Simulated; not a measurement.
## Si4NH11O3: molecular dynamics (part 1 of 5)

System: Si4NH11O3.
Method: RKS PBE/STO-3G.

It belongs to a series of runs on one base structure; here: dynamics from the start. Figures and captions count atoms from 1; the log counts them from 0 in places.

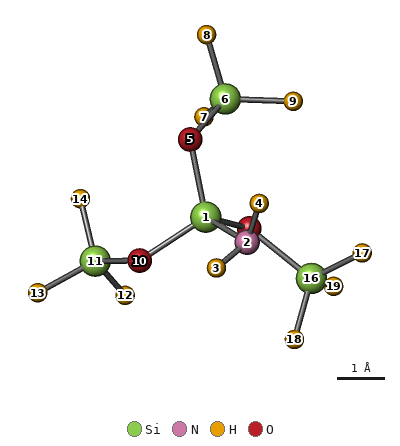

Fig. 1: The structure as given in the input (ball-and-stick view, seen at a tilt; atoms are numbered from 1 in the order of the input). Bond lengths as drawn: H–N 1.06 Å, H–Si 1.46 Å, N–Si 1.78 Å and O–Si 1.70 to 1.72 Å.

**Results in brief**

- outcome: finished
- mean temperature over the second half: 190 K
- trajectory: 130 steps, 130 fs
- ensemble: nvt_nose_hoover
- temperature in the input: 300.0 K
- time step: 1.0 fs
- potential energy (last step): −38827.2598 eV
- mean-field energy (last step): −38827.2598 eV
- largest force (length of the vector) (last step): 2.163 eV/Å
- hardware: 1 thread of Arm Neoverse V1, 24 GiB of memory available, shared host
- wall time: 16 min
- peak memory: 0.14 GiB

**Notes**

So short a trajectory is not equilibrated. The mean temperature stays far from the 300 K of the thermostat over the second half: the run isn't equilibrated.

**Input**
```yaml
crystal:
  periodic: [false, false, false]
  atoms:
    - { symbol: Si, position_ang: [-0.229924, -0.08757, 0.463696] }
    - { symbol: "N", position_ang: [-0.183755, -0.152988, 2.244575] }
    - { symbol: H, position_ang: [-0.626552, 0.729214, 2.630174] }
    - { symbol: H, position_ang: [0.817762, -0.097355, 2.585827] }
    - { symbol: O, position_ang: [1.29173, 0.179569, -0.254928] }
    - { symbol: Si, position_ang: [1.856099, -1.112239, -1.246969] }
    - { symbol: H, position_ang: [1.035205, -1.355684, -2.432215] }
    - { symbol: H, position_ang: [3.167828, -0.661955, -1.695728] }
    - { symbol: H, position_ang: [2.036684, -2.374326, -0.530428] }
    - { symbol: O, position_ang: [-1.31627, 1.181867, 0.141818] }
    - { symbol: Si, position_ang: [-1.887328, 1.321493, -1.474036] }
    - { symbol: H, position_ang: [-2.802897, 0.23812, -1.832501] }
    - { symbol: H, position_ang: [-2.611945, 2.583474, -1.527629] }
    - { symbol: H, position_ang: [-0.811343, 1.346659, -2.465122] }
    - { symbol: O, position_ang: [-0.726102, -1.582859, -0.180453] }
    - { symbol: Si, position_ang: [-1.50161, -2.674758, 0.900375] }
    - { symbol: H, position_ang: [-0.585969, -3.245772, 1.886144] }
    - { symbol: H, position_ang: [-2.642469, -2.084462, 1.597718] }
    - { symbol: H, position_ang: [-1.986744, -3.755128, 0.050682] }
basis:
  gaussian: { orbitals: STO-3G }
hamiltonian:
  xc: pbe
md:
  timestep: 1.0
  n_steps: 130
  ensemble: nvt_nose_hoover
  temperature: 300.0
  initial_velocities: maxwell_boltzmann
  seed: 599311
  nose_hoover: { tau: 100.0, chain_length: 3 }
```

Command:
```bash
dft run input.yaml --threads 1 --pin off --max-ram 2048MiB --backend cpu --events-out ev --progress --plain --runs-dir out
```

**Output**
```
Engine: dft, aarch64-unknown-linux-gnu
Functional definition: PBE
  parameter kappa = 0.804
  parameter beta = 0.06672455060314922
  exchange = pbe_x(kappa = kappa, mu = beta*pi^2/3)
  correlation = pbe_c(beta = beta)
923 factors; integrals over basis functions are off by at most 1.1e-5 eV
mean field evaluation 1: about -38819.2761 eV, gradient 5.1e1 eV
mean field evaluation 2: about -38810.5407 eV, gradient 7.5e1 eV
mean field evaluation 4: about -38827.7760 eV, gradient 5.4e0 eV
mean field evaluation 8: about -38827.7610 eV, gradient 1.5e-1 eV
mean field evaluation 16: about -38827.7611 eV, gradient 5.0e-5 eV
mean field -38827.76111848 eV, -1426.8939027023 hartree, gradient 5.0e-5 eV, S^2 0.000000; 0 other end points of the search recorded, 0 dependent functions left out
the calculation of the forces begins
reference -38827.76115043 eV, -1426.8939038766 hartree; 49, 49 occupied and 18, 18 virtual orbitals, 923 factors
md step     0: t =     0.00 fs  T =   300.0 K  F+E_penalty+E_count = -38827.76111848 eV  E_kin = 0.659226 eV  conserved = -38827.10189248 eV  (25 SCF iters)
these checks for a lower state are left out or cut short: starts, cluster_reference, orbital_swaps, neighbouring_geometries, increment
923 factors; integrals over basis functions are off by at most 1.2e-5 eV
mean field -38827.69951523 eV, -1426.8916388249 hartree, gradient 1.7e-5 eV, S^2 0.000000; 0 other end points of the search recorded, 0 dependent functions left out
the calculation of the forces begins
reference -38827.69954717 eV, -1426.8916399984 hartree; 49, 49 occupied and 18, 18 virtual orbitals, 923 factors
md step     1: t =     1.00 fs  T =   273.8 K  F+E_penalty+E_count = -38827.69951523 eV  E_kin = 0.601735 eV  conserved = -38827.09778161 eV  (27 SCF iters)
[... from here on the SCF iterations and repeated set-up lines of each step are left out, up to the last step ...]
md step     2: t =     2.00 fs  T =   221.1 K  F+E_penalty+E_count = -38827.57605104 eV  E_kin = 0.485855 eV  conserved = -38827.09020913 eV  (27 SCF iters)
md step     3: t =     3.00 fs  T =   187.2 K  F+E_penalty+E_count = -38827.50008931 eV  E_kin = 0.411385 eV  conserved = -38827.08874949 eV  (27 SCF iters)
md step     4: t =     4.00 fs  T =   184.1 K  F+E_penalty+E_count = -38827.49676249 eV  E_kin = 0.404529 eV  conserved = -38827.09233777 eV  (28 SCF iters)
md step     5: t =     5.00 fs  T =   190.9 K  F+E_penalty+E_count = -38827.51448901 eV  E_kin = 0.419560 eV  conserved = -38827.09512512 eV  (27 SCF iters)
md step     6: t =     6.00 fs  T =   187.5 K  F+E_penalty+E_count = -38827.50778471 eV  E_kin = 0.412114 eV  conserved = -38827.09598886 eV  (27 SCF iters)
md step     7: t =     7.00 fs  T =   167.2 K  F+E_penalty+E_count = -38827.46219993 eV  E_kin = 0.367386 eV  conserved = -38827.09527759 eV  (28 SCF iters)
md step     8: t =     8.00 fs  T =   135.5 K  F+E_penalty+E_count = -38827.39027488 eV  E_kin = 0.297756 eV  conserved = -38827.09313462 eV  (27 SCF iters)
md step     9: t =     9.00 fs  T =   107.5 K  F+E_penalty+E_count = -38827.32615852 eV  E_kin = 0.236138 eV  conserved = -38827.09078821 eV  (28 SCF iters)
md step    10: t =    10.00 fs  T =    99.1 K  F+E_penalty+E_count = -38827.30659894 eV  E_kin = 0.217695 eV  conserved = -38827.08982977 eV  (27 SCF iters)
md step    11: t =    11.00 fs  T =   117.6 K  F+E_penalty+E_count = -38827.34809168 eV  E_kin = 0.258358 eV  conserved = -38827.09085888 eV  (27 SCF iters)
md step    12: t =    12.00 fs  T =   154.5 K  F+E_penalty+E_count = -38827.43319804 eV  E_kin = 0.339571 eV  conserved = -38827.09503777 eV  (27 SCF iters)
md step    13: t =    13.00 fs  T =   182.3 K  F+E_penalty+E_count = -38827.49793047 eV  E_kin = 0.400625 eV  conserved = -38827.09910622 eV  (28 SCF iters)
md step    14: t =    14.00 fs  T =   176.7 K  F+E_penalty+E_count = -38827.48306063 eV  E_kin = 0.388217 eV  conserved = -38827.09709107 eV  (28 SCF iters)
md step    15: t =    15.00 fs  T =   149.0 K  F+E_penalty+E_count = -38827.41587245 eV  E_kin = 0.327335 eV  conserved = -38827.09122141 eV  (28 SCF iters)
md step    16: t =    16.00 fs  T =   135.2 K  F+E_penalty+E_count = -38827.38199714 eV  E_kin = 0.297147 eV  conserved = -38827.08794574 eV  (28 SCF iters)
md step    17: t =    17.00 fs  T =   156.7 K  F+E_penalty+E_count = -38827.43091182 eV  E_kin = 0.344258 eV  conserved = -38827.09020884 eV  (27 SCF iters)
md step    18: t =    18.00 fs  T =   198.8 K  F+E_penalty+E_count = -38827.52867571 eV  E_kin = 0.436878 eV  conserved = -38827.09594975 eV  (25 SCF iters)
md step    19: t =    19.00 fs  T =   224.7 K  F+E_penalty+E_count = -38827.58887825 eV  E_kin = 0.493808 eV  conserved = -38827.09996640 eV  (27 SCF iters)
md step    20: t =    20.00 fs  T =   210.0 K  F+E_penalty+E_count = -38827.55356013 eV  E_kin = 0.461541 eV  conserved = -38827.09770532 eV  (27 SCF iters)
md step    21: t =    21.00 fs  T =   169.6 K  F+E_penalty+E_count = -38827.45800845 eV  E_kin = 0.372772 eV  conserved = -38827.09163826 eV  (27 SCF iters)
md step    22: t =    22.00 fs  T =   141.1 K  F+E_penalty+E_count = -38827.39182095 eV  E_kin = 0.309982 eV  conserved = -38827.08885777 eV  (27 SCF iters)
md step    23: t =    23.00 fs  T =   143.7 K  F+E_penalty+E_count = -38827.39872208 eV  E_kin = 0.315770 eV  conserved = -38827.09057066 eV  (27 SCF iters)
md step    24: t =    24.00 fs  T =   167.2 K  F+E_penalty+E_count = -38827.45329008 eV  E_kin = 0.367474 eV  conserved = -38827.09412604 eV  (27 SCF iters)
md step    25: t =    25.00 fs  T =   187.8 K  F+E_penalty+E_count = -38827.50030753 eV  E_kin = 0.412764 eV  conserved = -38827.09667874 eV  (27 SCF iters)
md step    26: t =    26.00 fs  T =   188.1 K  F+E_penalty+E_count = -38827.49977498 eV  E_kin = 0.413392 eV  conserved = -38827.09642536 eV  (27 SCF iters)
md step    27: t =    27.00 fs  T =   168.6 K  F+E_penalty+E_count = -38827.45372966 eV  E_kin = 0.370561 eV  conserved = -38827.09410259 eV  (27 SCF iters)
md step    28: t =    28.00 fs  T =   144.0 K  F+E_penalty+E_count = -38827.39632585 eV  E_kin = 0.316342 eV  conserved = -38827.09173064 eV  (27 SCF iters)
md step    29: t =    29.00 fs  T =   130.7 K  F+E_penalty+E_count = -38827.36493962 eV  E_kin = 0.287114 eV  conserved = -38827.09032034 eV  (27 SCF iters)
md step    30: t =    30.00 fs  T =   138.6 K  F+E_penalty+E_count = -38827.38225978 eV  E_kin = 0.304620 eV  conserved = -38827.09090227 eV  (28 SCF iters)
md step    31: t =    31.00 fs  T =   162.2 K  F+E_penalty+E_count = -38827.43714114 eV  E_kin = 0.356381 eV  conserved = -38827.09491741 eV  (28 SCF iters)
md step    32: t =    32.00 fs  T =   175.9 K  F+E_penalty+E_count = -38827.46980462 eV  E_kin = 0.386487 eV  conserved = -38827.09851761 eV  (28 SCF iters)
md step    33: t =    33.00 fs  T =   157.9 K  F+E_penalty+E_count = -38827.42774071 eV  E_kin = 0.346875 eV  conserved = -38827.09712783 eV  (29 SCF iters)
md step    34: t =    34.00 fs  T =   116.8 K  F+E_penalty+E_count = -38827.33149293 eV  E_kin = 0.256692 eV  conserved = -38827.09196804 eV  (28 SCF iters)
md step    35: t =    35.00 fs  T =    85.8 K  F+E_penalty+E_count = -38827.25859762 eV  E_kin = 0.188617 eV  conserved = -38827.08784270 eV  (28 SCF iters)
md step    36: t =    36.00 fs  T =    90.9 K  F+E_penalty+E_count = -38827.27017418 eV  E_kin = 0.199662 eV  conserved = -38827.08901090 eV  (28 SCF iters)
md step    37: t =    37.00 fs  T =   124.5 K  F+E_penalty+E_count = -38827.34857346 eV  E_kin = 0.273571 eV  conserved = -38827.09431155 eV  (26 SCF iters)
md step    38: t =    38.00 fs  T =   153.5 K  F+E_penalty+E_count = -38827.41496504 eV  E_kin = 0.337268 eV  conserved = -38827.09809014 eV  (28 SCF iters)
md step    39: t =    39.00 fs  T =   153.5 K  F+E_penalty+E_count = -38827.41244926 eV  E_kin = 0.337337 eV  conserved = -38827.09673786 eV  (28 SCF iters)
md step    40: t =    40.00 fs  T =   131.8 K  F+E_penalty+E_count = -38827.35938351 eV  E_kin = 0.289646 eV  conserved = -38827.09254140 eV  (29 SCF iters)
md step    41: t =    41.00 fs  T =   115.4 K  F+E_penalty+E_count = -38827.31897132 eV  E_kin = 0.253613 eV  conserved = -38827.08921543 eV  (27 SCF iters)
md step    42: t =    42.00 fs  T =   126.3 K  F+E_penalty+E_count = -38827.34178491 eV  E_kin = 0.277445 eV  conserved = -38827.08926126 eV  (28 SCF iters)
md step    43: t =    43.00 fs  T =   163.6 K  F+E_penalty+E_count = -38827.42605036 eV  E_kin = 0.359415 eV  conserved = -38827.09287246 eV  (29 SCF iters)
md step    44: t =    44.00 fs  T =   204.2 K  F+E_penalty+E_count = -38827.51736334 eV  E_kin = 0.448820 eV  conserved = -38827.09648975 eV  (29 SCF iters)
md step    45: t =    45.00 fs  T =   224.0 K  F+E_penalty+E_count = -38827.55961820 eV  E_kin = 0.492162 eV  conserved = -38827.09742538 eV  (27 SCF iters)
md step    46: t =    46.00 fs  T =   215.7 K  F+E_penalty+E_count = -38827.53732005 eV  E_kin = 0.473925 eV  conserved = -38827.09546894 eV  (27 SCF iters)
md step    47: t =    47.00 fs  T =   192.3 K  F+E_penalty+E_count = -38827.48045780 eV  E_kin = 0.422484 eV  conserved = -38827.09202875 eV  (28 SCF iters)
md step    48: t =    48.00 fs  T =   176.0 K  F+E_penalty+E_count = -38827.44102766 eV  E_kin = 0.386819 eV  conserved = -38827.09008351 eV  (27 SCF iters)
md step    49: t =    49.00 fs  T =   179.2 K  F+E_penalty+E_count = -38827.44782235 eV  E_kin = 0.393745 eV  conserved = -38827.09174092 eV  (27 SCF iters)
md step    50: t =    50.00 fs  T =   192.1 K  F+E_penalty+E_count = -38827.47731332 eV  E_kin = 0.422064 eV  conserved = -38827.09481665 eV  (28 SCF iters)
md step    51: t =    51.00 fs  T =   195.0 K  F+E_penalty+E_count = -38827.48335466 eV  E_kin = 0.428528 eV  conserved = -38827.09641170 eV  (27 SCF iters)
md step    52: t =    52.00 fs  T =   176.0 K  F+E_penalty+E_count = -38827.43919345 eV  E_kin = 0.386744 eV  conserved = -38827.09599799 eV  (28 SCF iters)
md step    53: t =    53.00 fs  T =   138.7 K  F+E_penalty+E_count = -38827.35199475 eV  E_kin = 0.304766 eV  conserved = -38827.09247139 eV  (28 SCF iters)
md step    54: t =    54.00 fs  T =   106.0 K  F+E_penalty+E_count = -38827.27447268 eV  E_kin = 0.232887 eV  conserved = -38827.08817416 eV  (28 SCF iters)
md step    55: t =    55.00 fs  T =   104.2 K  F+E_penalty+E_count = -38827.26902131 eV  E_kin = 0.228965 eV  conserved = -38827.08783110 eV  (28 SCF iters)
md step    56: t =    56.00 fs  T =   135.5 K  F+E_penalty+E_count = -38827.34055968 eV  E_kin = 0.297739 eV  conserved = -38827.09198164 eV  (26 SCF iters)
md step    57: t =    57.00 fs  T =   173.6 K  F+E_penalty+E_count = -38827.42717345 eV  E_kin = 0.381411 eV  conserved = -38827.09674701 eV  (28 SCF iters)
md step    58: t =    58.00 fs  T =   187.7 K  F+E_penalty+E_count = -38827.45715326 eV  E_kin = 0.412373 eV  conserved = -38827.09792803 eV  (27 SCF iters)
md step    59: t =    59.00 fs  T =   171.1 K  F+E_penalty+E_count = -38827.41453405 eV  E_kin = 0.376088 eV  conserved = -38827.09377026 eV  (28 SCF iters)
md step    60: t =    60.00 fs  T =   150.9 K  F+E_penalty+E_count = -38827.36263269 eV  E_kin = 0.331515 eV  conserved = -38827.08842219 eV  (28 SCF iters)
md step    61: t =    61.00 fs  T =   158.8 K  F+E_penalty+E_count = -38827.37867417 eV  E_kin = 0.348930 eV  conserved = -38827.08898225 eV  (28 SCF iters)
md step    62: t =    62.00 fs  T =   193.0 K  F+E_penalty+E_count = -38827.45611926 eV  E_kin = 0.424031 eV  conserved = -38827.09355559 eV  (28 SCF iters)
md step    63: t =    63.00 fs  T =   225.1 K  F+E_penalty+E_count = -38827.52676084 eV  E_kin = 0.494529 eV  conserved = -38827.09637250 eV  (29 SCF iters)
md step    64: t =    64.00 fs  T =   234.0 K  F+E_penalty+E_count = -38827.54334120 eV  E_kin = 0.514109 eV  conserved = -38827.09632755 eV  (29 SCF iters)
md step    65: t =    65.00 fs  T =   218.2 K  F+E_penalty+E_count = -38827.50368738 eV  E_kin = 0.479412 eV  conserved = -38827.09429493 eV  (27 SCF iters)
md step    66: t =    66.00 fs  T =   190.9 K  F+E_penalty+E_count = -38827.43836256 eV  E_kin = 0.419454 eV  conserved = -38827.09158885 eV  (27 SCF iters)
md step    67: t =    67.00 fs  T =   169.7 K  F+E_penalty+E_count = -38827.38804176 eV  E_kin = 0.372849 eV  conserved = -38827.09023769 eV  (27 SCF iters)
md step    68: t =    68.00 fs  T =   164.3 K  F+E_penalty+E_count = -38827.37432642 eV  E_kin = 0.360964 eV  conserved = -38827.09061873 eV  (27 SCF iters)
md step    69: t =    69.00 fs  T =   173.9 K  F+E_penalty+E_count = -38827.39417115 eV  E_kin = 0.382066 eV  conserved = -38827.09162456 eV  (28 SCF iters)
md step    70: t =    70.00 fs  T =   189.9 K  F+E_penalty+E_count = -38827.42988639 eV  E_kin = 0.417204 eV  conserved = -38827.09465702 eV  (28 SCF iters)
md step    71: t =    71.00 fs  T =   192.6 K  F+E_penalty+E_count = -38827.43561751 eV  E_kin = 0.423152 eV  conserved = -38827.09703772 eV  (28 SCF iters)
md step    72: t =    72.00 fs  T =   169.3 K  F+E_penalty+E_count = -38827.37875026 eV  E_kin = 0.372075 eV  conserved = -38827.09372113 eV  (28 SCF iters)
md step    73: t =    73.00 fs  T =   139.4 K  F+E_penalty+E_count = -38827.30571932 eV  E_kin = 0.306427 eV  conserved = -38827.08846501 eV  (28 SCF iters)
md step    74: t =    74.00 fs  T =   134.8 K  F+E_penalty+E_count = -38827.29263979 eV  E_kin = 0.296301 eV  conserved = -38827.08741901 eV  (28 SCF iters)
md step    75: t =    75.00 fs  T =   162.9 K  F+E_penalty+E_count = -38827.35586882 eV  E_kin = 0.357861 eV  conserved = -38827.09117889 eV  (26 SCF iters)
md step    76: t =    76.00 fs  T =   199.0 K  F+E_penalty+E_count = -38827.43795376 eV  E_kin = 0.437329 eV  conserved = -38827.09635346 eV  (28 SCF iters)
md step    77: t =    77.00 fs  T =   209.6 K  F+E_penalty+E_count = -38827.45993180 eV  E_kin = 0.460478 eV  conserved = -38827.09807848 eV  (28 SCF iters)
md step    78: t =    78.00 fs  T =   184.9 K  F+E_penalty+E_count = -38827.39813847 eV  E_kin = 0.406205 eV  conserved = -38827.09335600 eV  (28 SCF iters)
md step    79: t =    79.00 fs  T =   154.0 K  F+E_penalty+E_count = -38827.32245243 eV  E_kin = 0.338460 eV  conserved = -38827.08782596 eV  (28 SCF iters)
md step    80: t =    80.00 fs  T =   150.2 K  F+E_penalty+E_count = -38827.31260668 eV  E_kin = 0.329998 eV  conserved = -38827.08861696 eV  (28 SCF iters)
md step    81: t =    81.00 fs  T =   171.2 K  F+E_penalty+E_count = -38827.36027690 eV  E_kin = 0.376299 eV  conserved = -38827.09229508 eV  (27 SCF iters)
md step    82: t =    82.00 fs  T =   193.9 K  F+E_penalty+E_count = -38827.40963435 eV  E_kin = 0.426027 eV  conserved = -38827.09455416 eV  (28 SCF iters)
md step    83: t =    83.00 fs  T =   201.4 K  F+E_penalty+E_count = -38827.42358998 eV  E_kin = 0.442670 eV  conserved = -38827.09471260 eV  (27 SCF iters)
md step    84: t =    84.00 fs  T =   192.5 K  F+E_penalty+E_count = -38827.39944863 eV  E_kin = 0.423090 eV  conserved = -38827.09298334 eV  (27 SCF iters)
md step    85: t =    85.00 fs  T =   178.0 K  F+E_penalty+E_count = -38827.36302807 eV  E_kin = 0.391219 eV  conserved = -38827.09109424 eV  (27 SCF iters)
md step    86: t =    86.00 fs  T =   169.7 K  F+E_penalty+E_count = -38827.34195287 eV  E_kin = 0.372810 eV  conserved = -38827.09092294 eV  (27 SCF iters)
md step    87: t =    87.00 fs  T =   171.2 K  F+E_penalty+E_count = -38827.34249749 eV  E_kin = 0.376182 eV  conserved = -38827.09054084 eV  (27 SCF iters)
md step    88: t =    88.00 fs  T =   186.5 K  F+E_penalty+E_count = -38827.37284580 eV  E_kin = 0.409852 eV  conserved = -38827.08978277 eV  (27 SCF iters)
md step    89: t =    89.00 fs  T =   215.4 K  F+E_penalty+E_count = -38827.43717453 eV  E_kin = 0.473273 eV  conserved = -38827.09356100 eV  (27 SCF iters)
md step    90: t =    90.00 fs  T =   234.1 K  F+E_penalty+E_count = -38827.47884176 eV  E_kin = 0.514410 eV  conserved = -38827.09728311 eV  (28 SCF iters)
md step    91: t =    91.00 fs  T =   220.7 K  F+E_penalty+E_count = -38827.44348843 eV  E_kin = 0.485019 eV  conserved = -38827.09452441 eV  (27 SCF iters)
```
